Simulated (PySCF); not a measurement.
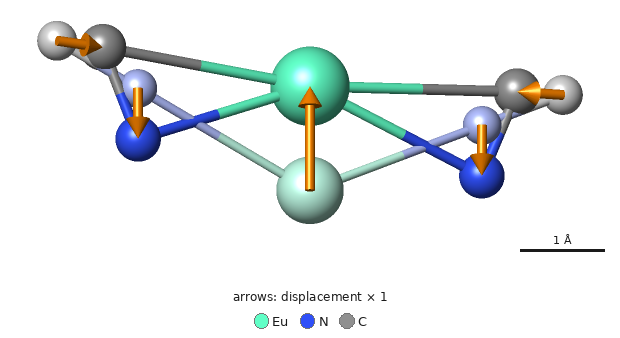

A relaxation of EuC2N2. The starting structure is drawn faded, the final one solid; orange arrows show the displacements, at their true length. The two geometries are superimposed by the best rigid fit.

A ball-and-stick model, seen at a tilt.

Level of theory: PySCF 2.14.0, RKS PBE0, Eu lcecp-0-SVP with ECP53, N def2-SVP, C def2-SVP; non-relativistic Hamiltonian with scalar-relativistic core potentials; density fitting. Set-up: symmetry kept (C2v).

### Atoms of which element are displaced furthest, and by how much?

Europium: up to 1.28 Å, against 0.62 Å for nitrogen.

### What happened in the run?

After 58 geometry steps the energy has fallen by 6.65 kcal/mol. The largest force component goes from 1.3 to 0.0091 eV/Å. The Eu atom moves most after the best rigid fit: 1.28 Å. By element the largest moves are Eu 1.28 Å, N 0.62 Å, C 0.61 Å. Near-neighbour distances that change, for instance: C–Eu 3.696 → 2.771 Å, Eu–N 2.516 → 2.454 Å. Bond angles that change, for instance: Eu–N–C 180.0° → 92.6°, N–Eu–N 131.8° → 138.2°. Cost: 2.6 min on 2 threads of Arm Neoverse V2 (shared host), peak memory 0.7 GiB.
